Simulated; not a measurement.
**WI6: geometry relaxation**

The run: geometry relaxation of WI6 (Fm-3m, 7 atoms in the cell). Method and program: DFT, PBE, plane waves, PAW, no spin polarisation.

The structure was made by a generator, so it may or may not be a known phase.

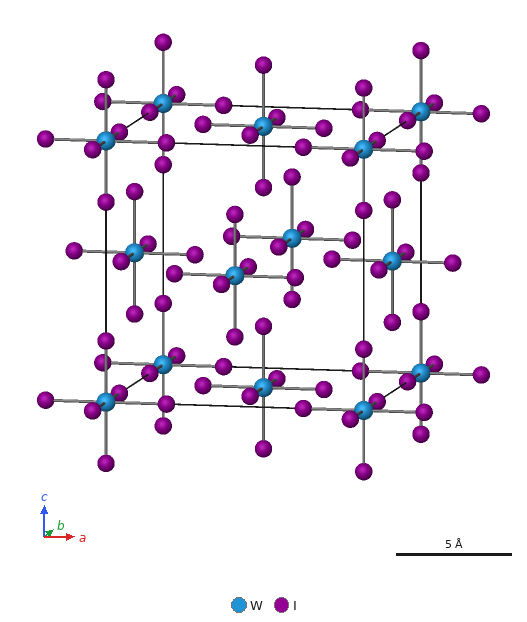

*The structure as given in the input (ball-and-stick view of the cell 4 times as large as that of the calculation, set on its symmetry axes, seen slightly off an axis).*

## The input
```yaml
crystal:
  lattice:
    - [0.0, 5.7844429, 5.7844429]
    - [5.7844429, 0.0, 5.7844429]
    - [5.7844429, 5.7844429, 0.0]
  atoms:
    - { symbol: W, position: [0.0, 0.0, 0.0] }
    - { symbol: I, position: [0.765646, 0.234354, 0.234354] }
    - { symbol: I, position: [0.234354, 0.765646, 0.765646] }
    - { symbol: I, position: [0.234354, 0.765646, 0.234354] }
    - { symbol: I, position: [0.765646, 0.234354, 0.765646] }
    - { symbol: I, position: [0.234354, 0.234354, 0.765646] }
    - { symbol: I, position: [0.765646, 0.765646, 0.234354] }
basis:
  ecutwfc: 420
  ecutrho_ratio: 12
kpoints:
  mp_grid: { grid: [6, 6, 6] }
hamiltonian:
  xc: pbe
scf:
  occupations: { method: tetrahedron_uncorrected }
output:
  forces: true
  eigenvalues: true
  stress: true
relax:
  adjacent_minimum: "off"
  f_tol: 0.01
  max_steps: 80
  cell: { stress_tol: 0.05 }
```

Machine: 4 threads of Intel Xeon @ 2.50GHz (Skylake/Cascade Lake), 12 GiB of memory available, shared host.

Launched with:
```bash
dft run input.yaml --threads 4 --pin off --max-ram 8192MiB --backend cpu --events-out ev --progress --plain --runs-dir out
```

## Log
```
Warning: relax: with tetrahedron occupations the Hellmann–Feynman forces and the energy need not agree along the walk (scf.occupations.method in the input reference, under Limitations); prefer a smearing scheme for the relaxation and re-run the relaxed geometry with tetrahedron occupations for the final energies/DOS
Engine: dft, x86_64-unknown-linux-gnu
Pseudopotentials: kind: paw
Pseudopotential: W, paw, valence charge 14, recommended cutoff 420 eV (normal), W.paw
Pseudopotential: I, paw, valence charge 17, recommended cutoff 420 eV (normal), I.paw
Functional definition: PBE
  parameter kappa = 0.804
  parameter beta = 0.06672455060314922
  exchange = pbe_x(kappa = kappa, mu = beta*pi^2/3)
  correlation = pbe_c(beta = beta)
Crystal: 7 atoms, lattice volume = 387.092 Å³
Basis set: ecut = 420 eV, 7631 PW (Γ), exchange–correlation on 192×192×192 points (8 copies of the dense FFT grid, shifted against one another)
Bands: 70, of which v1, the nominal top of the filled ones, is band 58 counted from 1 (57 counted from 0)
Symmetry: 48 space group operations
Space group: Fm-3m (ITA 225), of the structure as read, at distance tolerance 7.3e-5 Å
k-points: 16 of 216
Non-local potential: W, projectors of the file, l = 0: 3, l = 1: 2, l = 2: 2, l = 3: 1
Non-local potential: I, projectors of the file, l = 0: 2, l = 1: 2, l = 2: 2, l = 3: 2
PAW form: soft (Blöchl's): semilocal exchange-correlation on the pseudo side does not see the compensation charge
PAW one-centre angular grid: W, 590 points (default); XC on 64 Gauss nodes
PAW one-centre angular grid: I, 590 points (default); XC on 64 Gauss nodes
Initial density: superposition of atomic densities (neutral atoms: chi_scale 0, normalization atom), corrected by the library's trained network
Initial wavefunctions: pseudopotential atomic-orbital guess
Functional: x = pbe(κ = 0.804, μ = 0.2195149727645171), c = pbe(β = 0.06672455060314922)
SCF iter   1: F=—  HF=-55462.412486 eV  |F-HF|=—  |Δ(HF+E_count)|=         —  Δρ=6.77e-3  dr2=6.94e-1  ethr=1.77e-3  ⟨swp⟩=8.9  Hψ=4843  notcnv=0  defer=12
preconditioner: auto → Resta (q_TF=auto, 2.232 Å⁻¹)  ε∞=3.2  [insulator: Δε(μ)=0.386 eV  Ē_g=8.754 eV  n_scr=64 (ndim 8)  ℏωp=13.1 eV  f_vac=0.315  ε∞_Penn≈3.2  vacuum switching on, ρ_ref=5.6e-3 e/Å³]
SCF iter   2: F=—  HF=-55462.511717 eV  |F-HF|=—  |Δ(HF+E_count)|=   9.92e-2  Δρ=1.20e-2  dr2=2.04e0  ethr=5.98e-4  ⟨swp⟩=3.6  Hψ=1768  notcnv=0  defer=105  recentre
SCF iter   3: F=—  HF=-55462.357106 eV  |F-HF|=—  |Δ(HF+E_count)|=   1.55e-1  Δρ=1.33e-3  dr2=1.18e-2  ethr=5.98e-4  ⟨swp⟩=3.0  Hψ=1450  notcnv=0  defer=105
SCF iter   4: F=—  HF=-55462.358586 eV  |F-HF|=—  |Δ(HF+E_count)|=   1.48e-3  Δρ=5.44e-4  dr2=2.59e-3  ethr=1.02e-5  ⟨swp⟩=3.2  Hψ=1767  notcnv=0  defer=103
SCF iter   5: F=—  HF=-55462.358477 eV  |F-HF|=—  |Δ(HF+E_count)|=   1.10e-4  Δρ=3.68e-4  dr2=1.42e-3  ethr=2.23e-6  ⟨swp⟩=2.4  Hψ=1151  notcnv=0  defer=103
SCF iter   6: F=—  HF=-55462.358346 eV  |F-HF|=—  |Δ(HF+E_count)|=   1.31e-4  Δρ=1.36e-4  dr2=1.45e-4  ethr=1.23e-6  ⟨swp⟩=2.9  Hψ=1128  notcnv=0  defer=103
SCF iter   7: F=—  HF=-55462.358335 eV  |F-HF|=—  |Δ(HF+E_count)|=   1.04e-5  Δρ=3.47e-5  dr2=6.00e-6  ethr=1.25e-7  ⟨swp⟩=3.0  Hψ=1601  notcnv=0  defer=103
SCF iter   8: F=—  HF=-55462.358279 eV  |F-HF|=—  |Δ(HF+E_count)|=   5.63e-5  Δρ=7.65e-6  dr2=3.28e-7  ethr=5.18e-9  ⟨swp⟩=3.0  Hψ=1485  notcnv=0  defer=103
SCF iter   9: F=-55462.358279 eV  HF=-55462.358279 eV  |F-HF|=2.92e-8  |Δ(HF+E_count)|=   2.18e-8  Δρ=2.36e-6  dr2=3.67e-8  ethr=8.62e-11  ⟨swp⟩=4.9  Hψ=3580  notcnv=0
SCF 1 converged in 9 iterations: F = -55462.358279 eV  dr2 = 3.67e-8
  greatest PAW one-centre occupation: 1.000 electrons in one spin orbital (limit 2), on the W atom at site 0 (counted from 0), in its partial waves of l = 0
relax step   1: F+E_penalty+E_count = -55462.35827911 eV  Δ(F+E_penalty+E_count) = +0.000e0 eV  max|allowed force component| = 6.863e-3 eV/Å  Δτ_max = 0.0000 Å  P = -0.014 GPa  Ω = 387.092 Å³  (9 SCF iters, dr2 threshold 1.00e-7 eV, accepted)
Initial density: handed on by an earlier stage of this run
Initial wavefunctions: pseudopotential atomic-orbital guess (no wavefunctions were taken with the density)
iter 1 solved again at ethr=2.24e-6 eV; its pass at ethr=3.10e-3 eV (dr2=2.60e-3 eV) is discarded
SCF iter   1: F=—  HF=-55462.358331 eV  |F-HF|=—  |Δ(HF+E_count)|=         —  Δρ=2.72e-6  dr2=3.93e-8  ethr=2.24e-6  ⟨swp⟩=7.4  Hψ=7992  notcnv=0  defer=1
eigensolver tolerance schedule: the retry pair's looser diagonalisation over-reported the residual by 66183.47 of it (diagonalisation noise at an unbounded share of the residual, at the tolerance the schedule requests for it); recorded, not acted on — ethr = c·dr2/N_el stays at c = 1.0e-1
preconditioner: auto → Resta (q_TF=auto, 2.232 Å⁻¹)  ε∞=3.3  [insulator: Δε(μ)=0.182 eV  Ē_g=8.697 eV  n_scr=64 (ndim 8)  ℏωp=13.1 eV  f_vac=0.316  ε∞_Penn≈3.3]
SCF iter   2: F=—  HF=-55462.358279 eV  |F-HF|=—  |Δ(HF+E_count)|=   5.20e-5  Δρ=2.06e-6  dr2=5.06e-8  ethr=3.39e-11  ⟨swp⟩=8.6  Hψ=4005  notcnv=0  defer=2
SCF iter   3: F=—  HF=-55462.358279 eV  |F-HF|=—  |Δ(HF+E_count)|=   4.56e-9  Δρ=1.07e-6  dr2=4.44e-9  ethr=3.39e-11  ⟨swp⟩=3.4  Hψ=1598  notcnv=0  defer=1
SCF iter   4: F=—  HF=-55462.358279 eV  |F-HF|=—  |Δ(HF+E_count)|=  2.40e-10  Δρ=4.75e-7  dr2=6.05e-10  ethr=3.83e-12  ⟨swp⟩=3.3  Hψ=1589  notcnv=0  defer=1
SCF iter   5: F=-55462.358279 eV  HF=-55462.358279 eV  |F-HF|=5.09e-11  |Δ(HF+E_count)|=  1.67e-10  Δρ=9.85e-8  dr2=5.89e-11  ethr=1.00e-12  ⟨swp⟩=4.0  Hψ=4362  notcnv=0
SCF 2 converged in 5 iterations: F = -55462.358279 eV  dr2 = 5.89e-11
relax step   2: F+E_penalty+E_count = -55462.35827914 eV  Δ(F+E_penalty+E_count) = -2.590e-8 eV  max|allowed force component| = 6.827e-3 eV/Å  Δτ_max = 0.0000 Å  P = -0.014 GPa  Ω = 387.092 Å³  stress off target by 1.41e-2 GPa  SCF on the basis re-selected at this cell (its energy is not comparable with the rows above)  (5 SCF iters)
```

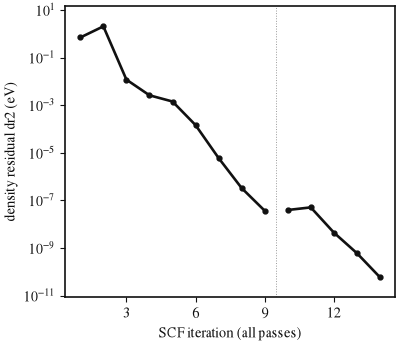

*Convergence of the self-consistent field: density residual dr2 against the SCF iteration. The dotted lines part the SCF passes of the relaxation: geometry steps, rejected trials and re-solves on a re-selected basis.*

The passes take 9 and 5 iterations.

```
basis re-selected at this cell: Δ(F+E_penalty+E_count) = -2.590e-8 eV, ΔP = +0.000 GPa vs the last step (what re-selecting the basis moved, of the pressure what is left beyond the Pulay correction that the steps carried, after the strain that the cell walked since its last selection, with what the two solves' SCF thresholds leave and, on support functions, any second-order correction that the steps lacked; it is no measure of the basis error at this ecutwfc). This SCF's stress stands 1.41e-2 GPa from its target on what of the cell is left free (relax.cell.stress_tol is 5.00e-2 GPa) and its largest allowed force component is 6.83e-3 eV/Å (relax.f_tol is 1.00e-2 eV/Å): within both
SCF converged after 5 iterations
Free energy (F): -55462.358279 eV
Harris-Foulkes:  -55462.358279 eV  (|F-HF|=5.09e-11)
Internal energy: -55462.358279 eV  (E = F + TS)
E sigma→0 (E₀):  -55462.358279 eV
Fermi energy:    2.290402 eV
--- Per-component energies (eV) ---
  E_band       = -2982.318752
  E_kinetic    = 1572.866844
  E_local      = -17848.364156  (includes V_loc(G=0)·N_el)
  E_nonlocal   = -546.305637
  E_hartree    = 8729.773475
  E_xc         = -1028.477678
  E_vxc        = -1000.783564  (∫ρ·V_xc dr)
  E_paw        = -37456.925722  (= ΣΔE_a)
  E_vpaw       = -2619.279652  (= ΣTr[D̂ρ^β])
  E_aug_tail   = 0.000001  (compensation charges beyond the density's cutoff)
  E_ewald      = -8884.925406
  E_smearing   = -0.000000  (= −TS)
  E_closure    = -0.000000  (closes the sum)
  Σ components = -55462.358279   (vs F -55462.358279, Δ=0.00e0)
--- Forces (eV/Å), atoms counted from 1 ---
  atom   1  W      0.00000000    -0.00000000     0.00000000
  atom   2  I     -0.00682684    -0.00000000    -0.00000000
  atom   3  I      0.00682684     0.00000000    -0.00000000
  atom   4  I      0.00000000    -0.00682684     0.00000000
  atom   5  I     -0.00000000     0.00682684    -0.00000000
  atom   6  I     -0.00000000     0.00000000    -0.00682684
  atom   7  I     -0.00000000     0.00000000     0.00682684
  max |Σ_I F_I| component: 6.07e-18 eV/Å
--- Stress (GPa, compression-positive) ---
       -0.014114      -0.000000       0.000000
        0.000000      -0.014114      -0.000000
       -0.000000       0.000000      -0.014114
  P = ⅓ Tr σ = -0.0141 GPa (-0.141 kbar)
--- Band table (eV; the first three rows and the last of 16) ---
  k-point 0: bands = ["-73.1780", "-41.9314", "-41.9314", "-41.9314", "-41.9282", "-41.9277", "-41.9277", "-41.8876", "-41.8876", "-41.8876", "-41.8866", "-41.8866", "-41.8866", "-41.8861", "-41.8861", "-41.8861", "-41.8850", "-41.8850", "-41.8850", "-41.7947", "-41.7947", "-41.7943", "-41.7943", "-41.7943", "-41.7941", "-41.7938", "-41.7938", "-41.7938", "-41.7936", "-41.7936", "-41.7936", "-37.2817", "-37.2817", "-37.2817", "-10.1380", "-9.3483", "-9.3483", "-9.3483", "-9.2695", "-9.2695", "-2.4833", "-0.9453", "-0.9453", "-0.8477", "-0.8477", "-0.8477", "-0.5338", "-0.5338", "-0.5338", "1.3968", "1.3968", "1.3968", "1.8371", "1.8371", "1.8371", "2.2904", "2.2904", "2.2904", "2.4889", "2.4889", "2.4889", "5.6597", "5.6597", "6.0959", "7.0210", "7.3719", "8.5293", "8.5293", "8.5293", "8.9485"]
  k-point 1: bands = ["-73.1780", "-41.9315", "-41.9314", "-41.9314", "-41.9282", "-41.9277", "-41.9277", "-41.8875", "-41.8875", "-41.8875", "-41.8866", "-41.8866", "-41.8866", "-41.8861", "-41.8861", "-41.8860", "-41.8850", "-41.8850", "-41.8850", "-41.7947", "-41.7947", "-41.7943", "-41.7943", "-41.7943", "-41.7941", "-41.7938", "-41.7938", "-41.7938", "-41.7936", "-41.7936", "-41.7936", "-37.2817", "-37.2817", "-37.2817", "-10.1194", "-9.3758", "-9.3437", "-9.3437", "-9.2749", "-9.2749", "-2.4046", "-1.0180", "-1.0180", "-0.8289", "-0.8103", "-0.8103", "-0.5675", "-0.4040", "-0.4040", "1.2894", "1.2894", "1.4357", "1.5713", "1.8057", "1.8057", "2.1978", "2.1978", "2.2344", "2.5642", "2.5822", "2.5822", "5.5427", "5.5427", "6.3421", "7.2395", "7.5188", "8.4853", "8.8493", "8.8493", "9.1066"]
  k-point 2: bands = ["-73.1780", "-41.9315", "-41.9314", "-41.9314", "-41.9282", "-41.9277", "-41.9277", "-41.8875", "-41.8874", "-41.8874", "-41.8867", "-41.8866", "-41.8866", "-41.8861", "-41.8861", "-41.8860", "-41.8851", "-41.8851", "-41.8851", "-41.7947", "-41.7947", "-41.7944", "-41.7944", "-41.7943", "-41.7941", "-41.7938", "-41.7937", "-41.7937", "-41.7937", "-41.7936", "-41.7936", "-37.2817", "-37.2817", "-37.2817", "-10.0777", "-9.4350", "-9.3311", "-9.3311", "-9.2891", "-9.2891", "-2.2296", "-1.1107", "-1.1107", "-0.7806", "-0.7222", "-0.7222", "-0.6468", "-0.1900", "-0.1900", "1.0787", "1.0787", "1.1310", "1.5342", "1.7927", "1.7927", "1.9901", "1.9901", "2.1022", "2.6373", "2.7151", "2.7151", "5.3611", "5.3611", "6.9093", "7.8038", "7.8989", "8.3476", "9.3726", "9.3726", "9.5107"]
  k-point 15: bands = ["-73.1780", "-41.9314", "-41.9314", "-41.9314", "-41.9281", "-41.9278", "-41.9277", "-41.8875", "-41.8874", "-41.8873", "-41.8866", "-41.8866", "-41.8866", "-41.8861", "-41.8861", "-41.8861", "-41.8853", "-41.8852", "-41.8851", "-41.7947", "-41.7946", "-41.7943", "-41.7943", "-41.7943", "-41.7940", "-41.7938", "-41.7938", "-41.7938", "-41.7937", "-41.7936", "-41.7936", "-37.2817", "-37.2817", "-37.2817", "-10.0277", "-9.4353", "-9.3631", "-9.3588", "-9.3160", "-9.2763", "-2.0033", "-1.3586", "-1.0371", "-0.7997", "-0.6486", "-0.5597", "-0.2553", "-0.2393", "-0.1423", "1.0364", "1.0448", "1.1296", "1.1996", "1.4681", "1.5435", "1.5563", "1.7885", "2.1341", "2.6611", "2.9187", "3.0227", "4.7015", "5.4539", "7.8486", "8.7169", "8.7708", "8.8945", "9.2111", "9.4173", "9.4698"]
--- Relaxed structure (1 steps of the walk, 1 accepted, 1 SCFs on fresh bases) ---
  F+E_penalty+E_count = -55462.35827914 eV   max|allowed force component| = 6.827e-3 eV/Å   (the final SCF, on the basis selected at the relaxed cell)
  cell:  # Å, volume = 387.0924 Å³
    - [0.0, 5.7844429, 5.7844429]
    - [5.7844429, 0.0, 5.7844429]
    - [5.7844429, 5.7844429, 0.0]
  atoms:
    - { symbol: W, position: [0.0, 0.0, 0.0] }
    - { symbol: I, position: [0.7656459999999999, 0.23435400000000006, 0.23435400000000006] }
    - { symbol: I, position: [0.23435399999999995, 0.765646, 0.765646] }
    - { symbol: I, position: [0.23435400000000006, 0.7656459999999999, 0.23435400000000006] }
    - { symbol: I, position: [0.765646, 0.23435399999999995, 0.765646] }
    - { symbol: I, position: [0.23435400000000003, 0.23435400000000003, 0.7656459999999999] }
    - { symbol: I, position: [0.765646, 0.765646, 0.23435399999999995] }
```

## Trajectory as extended XYZ (Å, eV, eV/Å), 2 frames, from step=1 to step=2
```
7
Lattice="0.0000 5.7844 5.7844 5.7844 0.0000 5.7844 5.7844 5.7844 0.0000" Properties=species:S:1:pos:R:3:forces:R:3 step=1 energy=-55462.35828 pressure_GPa=-0.01
W     0.0000    0.0000    0.0000    0.0000   0.0000   0.0000
I     2.7112    5.7844    5.7844   -0.0069   0.0000   0.0000
I     8.8577    5.7844    5.7844    0.0069   0.0000   0.0000
I     5.7844    2.7112    5.7844    0.0000  -0.0069   0.0000
I     5.7844    8.8577    5.7844    0.0000   0.0069   0.0000
I     5.7844    5.7844    2.7112    0.0000   0.0000  -0.0069
I     5.7844    5.7844    8.8577    0.0000   0.0000   0.0069
7
Lattice="0.0000 5.7844 5.7844 5.7844 0.0000 5.7844 5.7844 5.7844 0.0000" Properties=species:S:1:pos:R:3:forces:R:3 step=2 energy=-55462.35828 pressure_GPa=-0.01
W     0.0000    0.0000    0.0000    0.0000   0.0000   0.0000
I     2.7112    5.7844    5.7844   -0.0068   0.0000   0.0000
I     8.8577    5.7844    5.7844    0.0068   0.0000   0.0000
I     5.7844    2.7112    5.7844    0.0000  -0.0068   0.0000
I     5.7844    8.8577    5.7844    0.0000   0.0068   0.0000
I     5.7844    5.7844    2.7112    0.0000   0.0000  -0.0068
I     5.7844    5.7844    8.8577    0.0000   0.0000   0.0068
```

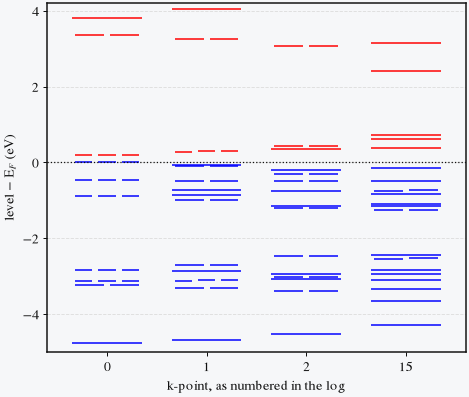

*Kohn–Sham levels near the Fermi level (dotted) at the few k-points that the log prints; levels within 0.02 eV of each other stand side by side.*

Among these points the highest filled and lowest empty levels are 0.20 eV apart; the gap on the full mesh, 0.18 eV, has an edge at a point that isn't printed.

## Results in brief

| quantity | value |
| --- | --- |
| outcome | converged |
| space group (tolerance 0.01 Å) | Fm-3m (225) |
| electrons treated | 116 |
| free energy | −55462.3583 eV |
| Fermi energy | 2.290 eV |
| gap on the k-point mesh | 0.18 eV |
| pressure | −0.01 GPa |
| final volume | 387.09 Å³ |
| largest force (length of the vector) at the end | 0.007 eV/Å |
| final cell | a = 8.180 Å, b = 8.180 Å, c = 8.180 Å, α = 60.00°, β = 60.00°, γ = 60.00° |
| wall time | 25 s (CPU time 88 s) |
| peak memory | 1.8 GiB |

Settings chosen away from the usual ones: basis.ecutrho_ratio set to 12; scf.occupations.width removed; scf.occupations.method set to tetrahedron_uncorrected (from gaussian). Spin–orbit coupling is left out, which matters for W.
